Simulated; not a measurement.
Single-point calculation, with input and output: Ga₂SbN

The run: single-point calculation of Ga₂SbN (P-4m2, 4 atoms in the cell). Method and program: DFT, PBE, plane waves, PAW, no spin polarisation.

The structure was built on a prototype by a generator; it need not be a known phase. The geometry comes from this level: r2SCAN. It belongs to a series of runs on one base structure; here: scf.occupations = cold 0.05.

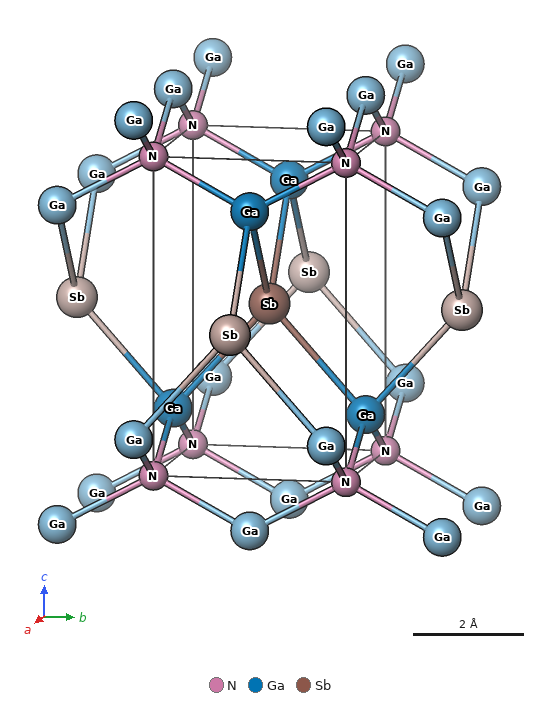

Fig. 1: The structure (ball-and-stick view of the cell of the calculation, seen slightly off an axis; neighbours outside the cell are drawn fainter). An atom can appear more than once, as a periodic image. Near neighbours in the periodic cell (some may lie outside the picture): N has 4 Ga at 2.03 Å; Ga has 2 N at 2.03 Å and 2 Sb at 2.68 Å; Sb has 4 Ga at 2.68 Å.

### Input file
```yaml
crystal:
  lattice:
    - [3.5796136431, 0.0, 0.0]
    - [0.0, 3.5796136431, 0.0]
    - [0.0, 0.0, 5.8943730354]
  atoms:
    - { symbol: "N", position: [0.0, 0.0, 0.0] }
    - { symbol: Ga, position: [0.0, 0.5, 0.8374905269] }
    - { symbol: Sb, position: [0.5, 0.5, 0.5] }
    - { symbol: Ga, position: [0.5, 0.0, 0.1625094731] }
kpoints:
  mp_grid: { grid: [6, 6, 4] }
hamiltonian:
  xc: pbe
scf:
  occupations: { method: cold, width: 0.05 }
  n_extra_bands: 5
output:
  forces: true
  stress: true
  eigenvalues: true
```

Launch command:
```bash
dft run input.yaml --threads 4 --pin off --max-ram 3686MiB --backend cpu --events-out ev --progress --plain --runs-dir out
```

### Log
```
scf.n_extra_bands = 5 over 23 filled bands (N_el = 46.0): the run solves 28 bands
Engine: dft, aarch64-unknown-linux-gnu
Pseudopotentials: kind: paw
Pseudopotential: N, paw, valence charge 5, recommended cutoff 420 eV (normal), N.paw
Pseudopotential: Ga, paw, valence charge 13, recommended cutoff 420 eV (normal), Ga.paw
Pseudopotential: Sb, paw, valence charge 15, recommended cutoff 420 eV (normal), Sb.paw
Functional definition: PBE
  parameter kappa = 0.804
  parameter beta = 0.06672455060314922
  exchange = pbe_x(kappa = kappa, mu = beta*pi^2/3)
  correlation = pbe_c(beta = beta)
Crystal: 4 atoms, lattice volume = 75.528 Å³
Basis set: ecut = 420 eV, 1487 PW (Γ), exchange–correlation on 48×48×80 points (8 copies of the dense FFT grid, shifted against one another)
Bands: 28, of which v1, the nominal top of the filled ones, is band 23 counted from 1 (22 counted from 0)
Symmetry: 8 space group operations
Space group: P-4m2 (ITA 115), of the structure as read, at distance tolerance 4.2e-5 Å
k-points: 30 of 144 (time reversal used)
Non-local potential: N, projectors of the file, l = 0: 2, l = 1: 2, l = 2: 1
Non-local potential: Ga, projectors of the file, l = 0: 2, l = 1: 2, l = 2: 3, l = 3: 1
Non-local potential: Sb, projectors of the file, l = 0: 2, l = 1: 2, l = 2: 2, l = 3: 2
PAW form: soft (Blöchl's): semilocal exchange-correlation on the pseudo side does not see the compensation charge
PAW one-centre angular grid: N, 110 points (default); XC on 64 Gauss nodes
PAW one-centre angular grid: Ga, 590 points (default); XC on 64 Gauss nodes
PAW one-centre angular grid: Sb, 590 points (default); XC on 64 Gauss nodes
Initial density: superposition of atomic densities (neutral atoms: chi_scale 0, normalization atom), corrected by the library's trained network
Initial wavefunctions: pseudopotential atomic-orbital guess
Functional: x = pbe(κ = 0.804, μ = 0.2195149727645171), c = pbe(β = 0.06672455060314922)
SCF iter   1: F=—  HF=-14433.959573 eV  |F-HF|=—  |Δ(HF+E_count)|=         —  Δρ=3.43e-3  dr2=9.51e-3  ethr=1.77e-3  ⟨swp⟩=6.1  Hψ=3931  notcnv=0
preconditioner: auto → Resta (q_TF=auto, 2.512 Å⁻¹)  ε∞=4.1  [insulator: Δε(μ)=0.079 eV  Ē_g=14.513 eV  σ=0.050 eV  W_gap=0.52  n_scr=20 (ndim 8)  ℏωp=25.6 eV  f_vac=0.008  D(μ)=1.50/eV (n_scr^D=6)  ε∞_Penn≈4.1]
SCF iter   2: F=—  HF=-14433.957941 eV  |F-HF|=—  |Δ(HF+E_count)|=   1.63e-3  S|Δr|=    0.00e0  Δρ=1.70e-3  dr2=2.34e-3  ethr=2.07e-5  ⟨swp⟩=2.4  Hψ=1710  notcnv=0
SCF iter   3: F=—  HF=-14433.958035 eV  |F-HF|=—  |Δ(HF+E_count)|=   9.41e-5  S|Δr|=    0.00e0  Δρ=4.41e-4  dr2=1.02e-4  ethr=5.09e-6  ⟨swp⟩=3.0  Hψ=1519  notcnv=0
SCF iter   4: F=—  HF=-14433.958044 eV  |F-HF|=—  |Δ(HF+E_count)|=   9.06e-6  S|Δr|=    0.00e0  Δρ=1.60e-4  dr2=1.78e-5  ethr=2.21e-7  ⟨swp⟩=2.0  Hψ=1480  notcnv=0
SCF iter   5: F=—  HF=-14433.957978 eV  |F-HF|=—  |Δ(HF+E_count)|=   6.67e-5  S|Δr|=    0.00e0  Δρ=7.74e-5  dr2=2.85e-6  ethr=3.88e-8  ⟨swp⟩=2.0  Hψ=1498  notcnv=0
SCF iter   6: F=—  HF=-14433.957976 eV  |F-HF|=—  |Δ(HF+E_count)|=   1.90e-6  S|Δr|=    0.00e0  Δρ=2.55e-5  dr2=5.89e-7  ethr=6.19e-9  ⟨swp⟩=2.0  Hψ=1349  notcnv=0
SCF iter   7: F=-14433.957976 eV  HF=-14433.957976 eV  |F-HF|=2.26e-8  |Δ(HF+E_count)|=   3.79e-7  S|Δr|=    0.00e0  Δρ=5.83e-6  dr2=3.21e-8  ethr=2.17e-10  ⟨swp⟩=6.1  Hψ=4137  notcnv=0
SCF 1 converged in 7 iterations: F = -14433.957976 eV  dr2 = 3.21e-8
  greatest PAW one-centre occupation: 0.996 electrons in one spin orbital (limit 2), on the Sb atom at site 2 (counted from 0), in its partial waves of l = 2
```

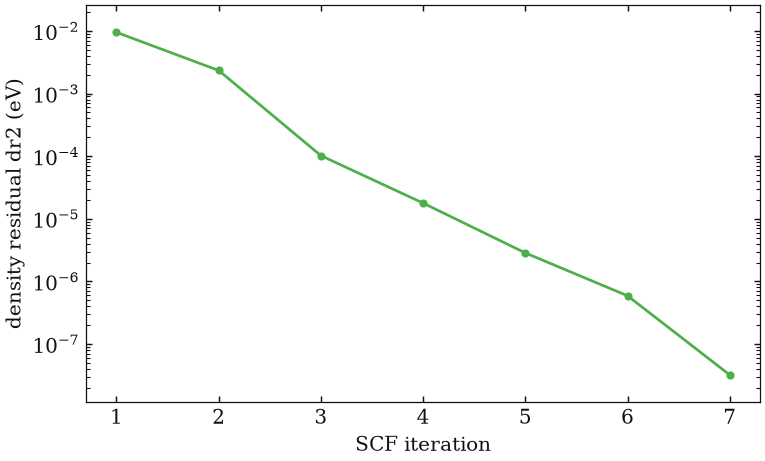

Fig. 2: Convergence of the self-consistent field: density residual dr2 against the SCF iteration. The residual falls at every step.

```
SCF converged after 7 iterations
Stability not checked: this state was not tested for a lower state beside it, because cold or Methfessel-Paxton smearing, or corrected tetrahedra, fill the levels in a way that the test cannot read (fill_not_monotonic; see scf.lower_state_search)
Free energy (F): -14433.957976 eV
Harris-Foulkes:  -14433.957976 eV  (|F-HF|=2.26e-8)
Internal energy: -14433.957877 eV  (E = F + TS)
E sigma→0 (E₀):  -14433.957943 eV
Entropy (-TS):   -0.000099 eV (-0.025 meV/atom)
Fermi energy:    10.001714 eV
--- Per-component energies (eV) ---
  E_band       = -247.086930
  E_kinetic    = 566.504659
  E_local      = -5670.257585  (includes V_loc(G=0)·N_el)
  E_nonlocal   = 1260.553884
  E_hartree    = 2611.936990
  E_xc         = -335.666825
  E_vxc        = -287.345819  (∫ρ·V_xc dr)
  E_paw        = -8682.635303  (= ΣΔE_a)
  E_vpaw       = -1340.419284  (= ΣTr[D̂ρ^β])
  E_aug_tail   = -0.000103  (compensation charges beyond the density's cutoff)
  E_ewald      = -4184.393593
  E_smearing   = -0.000099  (= −TS)
  E_closure    = -0.000000  (closes the sum)
  Σ components = -14433.957976   (vs F -14433.957976, Δ=0.00e0)
--- Forces (eV/Å), atoms counted from 1 ---
  atom   1  N      0.00000000     0.00000000     0.00000000
  atom   2  Ga     0.00000000     0.00000000    -0.01447668
  atom   3  Sb     0.00000000     0.00000000     0.00000000
  atom   4  Ga    -0.00000000     0.00000000     0.01447668
  max |Σ_I F_I| component: 6.94e-17 eV/Å
--- Stress (GPa, compression-positive) ---
        2.693985       0.000000      -0.000000
        0.000000       2.693985       0.000000
       -0.000000       0.000000       3.505044
  P = ⅓ Tr σ = 2.9643 GPa (29.643 kbar)
--- Band table (eV; the first three rows and the last of 30) ---
  k-point 0: bands = ["-19.2677", "-19.2396", "-19.2396", "-19.2360", "-19.2235", "-6.9055", "-5.6235", "-5.6235", "-5.5914", "-5.5626", "-5.5173", "-5.4960", "-5.4896", "-5.4896", "-5.4249", "-4.8981", "-1.1914", "2.1158", "5.5483", "5.5483", "7.4332", "8.2590", "10.6815", "10.6815", "12.2550", "13.3428", "14.8397", "14.8397"]
  k-point 1: bands = ["-19.2677", "-19.2396", "-19.2396", "-19.2359", "-19.2235", "-6.9004", "-5.6200", "-5.6200", "-5.5897", "-5.5710", "-5.5157", "-5.4962", "-5.4937", "-5.4937", "-5.4247", "-4.8400", "-1.5219", "2.8000", "5.5869", "5.5869", "6.3106", "9.2606", "10.4624", "10.4624", "12.0864", "13.3993", "14.7566", "15.2333"]
  k-point 2: bands = ["-19.2677", "-19.2396", "-19.2396", "-19.2359", "-19.2235", "-6.8953", "-5.6163", "-5.6163", "-5.5882", "-5.5776", "-5.5153", "-5.4981", "-5.4981", "-5.4963", "-5.4246", "-4.7770", "-1.8030", "3.7345", "5.2696", "5.6270", "5.6270", "10.0908", "10.2641", "10.2641", "11.5298", "13.8156", "14.7016", "14.9926"]
  k-point 29: bands = ["-19.2509", "-19.2509", "-19.2444", "-19.2161", "-19.2078", "-6.5995", "-5.6534", "-5.5875", "-5.5795", "-5.5795", "-5.4935", "-5.4935", "-5.4439", "-5.4439", "-5.4257", "-3.9026", "1.4644", "2.4932", "2.4932", "5.4765", "5.6356", "5.6356", "5.7163", "12.1060", "12.1060", "12.6388", "13.2723", "14.1654"]
```

### Key numbers

- outcome: converged
- space group (tolerance 0.01 Å): P-4m2 (115)
- electrons treated: 46
- free energy: −14433.9580 eV
- Fermi energy: 10.002 eV
- band gap: none (metallic)
- pressure: 2.96 GPa
- largest force (length of the vector): 0.014 eV/Å
- hardware: 4 threads of Arm Neoverse N1, 112 GiB of memory available, shared host
- wall time: 2.6 s (CPU time 9.6 s)
- peak memory: 0.36 GiB

### Notes

Settings chosen away from the usual ones: scf.occupations = cold 0.05.
